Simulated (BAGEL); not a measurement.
**C2HClO (chloroketene) at HF/STO-3G (density fitting with qzvpp-jkfit)**

What is the energy change on altering one bond length of C2HClO (chloroketene) at HF/STO-3G (density fitting with qzvpp-jkfit)? 

Program for the calculation: BAGEL 1.2.2.

2 further runs of the same task are left out: 1 that didn't finish, 1 set aside as unsound or not needed.

## 1. The molecule

C2HClO: 5 atoms, total charge 0, spin state singlet. As SMILES, `O=C=CCl`. Geometry: relaxed at GFN2-xTB.

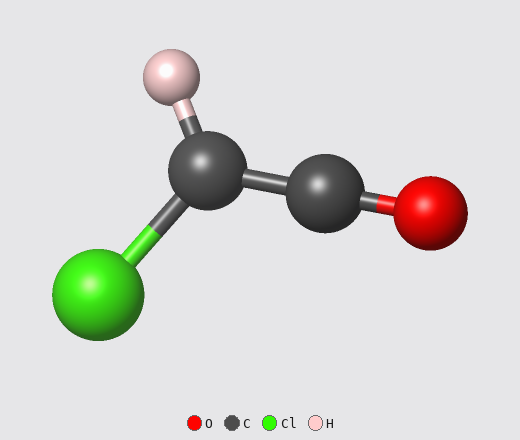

The structure, seen from a chosen angle (oxygen red, carbon dark grey, chlorine green, hydrogen pink).

## 2. A single-point energy at HF/STO-3G (density fitting with qzvpp-jkfit)

input.json reads:

```json
{ "bagel" : [

{
  "title" : "molecule",
  "basis" : "sto-3g",
  "df_basis" : "qzvpp-jkfit",
  "angstrom" : true,
  "geometry" : [
    { "atom" : "O", "xyz" : [    0.212570,   -1.434900,    1.384340 ] },
    { "atom" : "C", "xyz" : [    0.154580,   -0.588670,    0.593030 ] },
    { "atom" : "C", "xyz" : [    0.096510,    0.357620,   -0.290870 ] },
    { "atom" : "Cl", "xyz" : [   -1.395610,    0.686590,   -1.135730 ] },
    { "atom" : "H", "xyz" : [    0.931950,    0.979370,   -0.550760 ] }
  ]
},
{
  "title" : "hf"
},
{
  "title" : "print",
  "file" : "orbitals.molden",
  "orbitals" : true
}

]}
```

Started as:

```bash
$ BAGEL_NUM_THREADS=1 BAGEL input.json > input.out
```

The log of the run:

```text
* using 1 threads per process

  ===============================================================
  ===============================================================

  *** Geometry ***

  { "atom" : "O", "xyz" : [      0.401699,     -2.711568,      2.616023 ] },
  { "atom" : "C", "xyz" : [      0.292114,     -1.112425,      1.120664 ] },
  { "atom" : "C", "xyz" : [      0.182377,      0.675804,     -0.549665 ] },
  { "atom" : "Cl", "xyz" : [     -2.637321,      1.297467,     -2.146219 ] },
  { "atom" : "H", "xyz" : [      1.761130,      1.850741,     -1.040786 ] },

  Number of auxiliary basis functions:      373

  Since a DF basis is specified, we compute 2- and 3-index integrals:
    o Being stored without compression. Storage requirement is 0.002 GB

  Number of basis functions:       25
  Number of electrons      :       38

    * METHOD: MOLECULE                             0.09

  *** RHF ***

  === Nuclear Repulsion ===
   127.3874682647

      * DIIS with orbital gradients will be used.

  === RHF iteration (sto-3g) ===
      0       -603.61768212          0.02373377           0.01
      1       -603.66681449          0.01994293           0.01
      2       -603.71787118          0.00186749           0.01
      3       -603.71909219          0.00073651           0.01
      4       -603.71932585          0.00039386           0.01
      5       -603.71939805          0.00009494           0.01
      6       -603.71940331          0.00001110           0.01
      7       -603.71940337          0.00000193           0.01
      8       -603.71940337          0.00000074           0.01
      9       -603.71940337          0.00000040           0.01
     10       -603.71940337          0.00000008           0.01
     11       -603.71940337          0.00000003           0.01
     12       -603.71940337          0.00000002           0.01
     13       -603.71940337          0.00000001           0.01
    * SCF iteration converged.

    * Permanent dipole moment:
           (   -0.623693,     0.033522,    -0.259588) a.u.

    * METHOD: HF                                   0.19

    * METHOD: PRINT                                0.00

  ===============================================================
```

Wall time 0.4 s (1 thread of Arm Neoverse V1, shared host); peak memory 0.083 GiB.

## 3. The distorted shape

hf.json reads:

```json
{ "bagel": [

{
  "title": "molecule",
  "basis": "sto-3g",
  "df_basis": "qzvpp-jkfit",
  "angstrom": true,
  "geometry": [
    { "atom": "O", "xyz": [       0.259024,      -2.191897,       2.091428 ] },
    { "atom": "C", "xyz": [       0.201034,      -1.345667,       1.300118 ] },
    { "atom": "C", "xyz": [       0.096510,       0.357620,      -0.290870 ] },
    { "atom": "Cl", "xyz": [      -1.395610,       0.686590,      -1.135730 ] },
    { "atom": "H", "xyz": [       0.931950,       0.979370,      -0.550760 ] }
  ]
},

{
  "title": "hf"
},

{
  "title": "print",
  "file": "orbitals.molden",
  "orbitals": true
}

]}
```

Started as:

```bash
$ BAGEL_NUM_THREADS=1 BAGEL hf.json > hf.out
```

The log of the run:

```text
* using 1 threads per process

  ===============================================================
  ===============================================================

  *** Geometry ***

  { "atom" : "O", "xyz" : [      0.489484,     -4.142085,      3.952226 ] },
  { "atom" : "C", "xyz" : [      0.379899,     -2.542942,      2.456867 ] },
  { "atom" : "C", "xyz" : [      0.182377,      0.675804,     -0.549665 ] },
  { "atom" : "Cl", "xyz" : [     -2.637321,      1.297467,     -2.146219 ] },
  { "atom" : "H", "xyz" : [      1.761130,      1.850741,     -1.040786 ] },

  Number of auxiliary basis functions:      373

  Since a DF basis is specified, we compute 2- and 3-index integrals:
    o Being stored without compression. Storage requirement is 0.002 GB

  Number of basis functions:       25
  Number of electrons      :       38

    * METHOD: MOLECULE                             0.09

  *** RHF ***

  === Nuclear Repulsion ===
   107.7185916013

      * DIIS with orbital gradients will be used.

  === RHF iteration (sto-3g) ===
      0       -603.49557214          0.01940995           0.01
      1       -603.52910365          0.01716748           0.01
      2       -603.56131524          0.00139623           0.01
      3       -603.56224692          0.00067893           0.01
      4       -603.56269117          0.00019011           0.01
      5       -603.56272103          0.00002930           0.01
      6       -603.56272148          0.00000854           0.01
      7       -603.56272152          0.00000338           0.01
      8       -603.56272153          0.00000121           0.01
      9       -603.56272153          0.00000049           0.01
     10       -603.56272153          0.00000022           0.01
     11       -603.56272153          0.00000017           0.01
     12       -603.56272153          0.00000010           0.01
     13       -603.56272153          0.00000004           0.01
     14       -603.56272153          0.00000002           0.01
     15       -603.56272153          0.00000001           0.01
    * SCF iteration converged.

    * Permanent dipole moment:
           (   -0.639619,    -0.396038,     0.125406) a.u.

    * METHOD: HF                                   0.21

    * METHOD: PRINT                                0.00

  ===============================================================
```

It took 0.42 s on 1 thread of Arm Neoverse V1, shared host; peak memory 0.083 GiB.

## 4. Summary of results

Level: HF/STO-3G (density fitting with qzvpp-jkfit).

| quantity | value |
| --- | --- |
| first shape: total energy | -603.71940 Eh |
| first shape: dipole moment | 1.72 D |
| first shape: HOMO energy | -7.84 eV |
| first shape: LUMO energy | 5.47 eV |
| first shape: HOMO–LUMO gap | 13.31 eV |
| distorted shape: total energy | -603.56272 Eh |
| distorted shape: dipole moment | 1.94 D |
| distorted shape: HOMO energy | -6.58 eV |
| distorted shape: LUMO energy | 5.01 eV |
| distorted shape: HOMO–LUMO gap | 11.59 eV |
| energy change with the C2–C3 bond stretched from 1.296 to 2.333 Å | 4.264 eV |

In words: With the C2–C3 bond stretched from 1.296 to 2.333 Å the energy rises by 4.26 eV (98 kcal/mol). The first shape isn't relaxed at this level, so the change isn't measured from a minimum. A restricted reference can't describe the breaking bond well at this length. The minimal basis adds a large error of its own.
